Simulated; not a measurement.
# Density of states of amorphous 79SiO₂-21Al₂O₃ (mol %)

Amorphous 79SiO₂-21Al₂O₃ (mol %). The cell has 96 atoms. It was melted and quenched with a classical force field, then relaxed with the functional used here. A PBE calculation by the program (a plane-wave cutoff of 420 eV and the Γ point alone). The curves show what each element contributes.

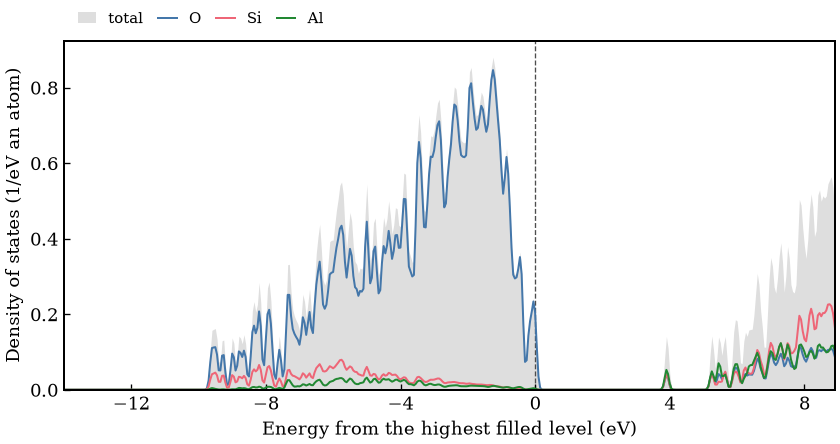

The gap between the highest filled and the lowest empty level is 3.9 eV. Only the Γ point was run; other k-points may narrow this a little. The uppermost 1.5 eV of filled states are almost all O p. The coloured curves come from projections on atomic orbitals, which miss part of the empty states. The lone peak at 3.9 eV is a single level: the Γ point catches only the bottom of that band, and more k-points would fill the empty stretch above it. Gaps from PBE are as a rule too small. Another cell of the same composition would give somewhat different levels, above all at the edges of the gap, where single levels can stand apart from the rest.

Run time: 7.4 s on 4 threads of AMD EPYC 9B45 (Zen 5), shared host (SCF and DOS, PBE, Al6Si11O31, 96 atoms, k-mesh 1×1×1, cutoff 420 eV).
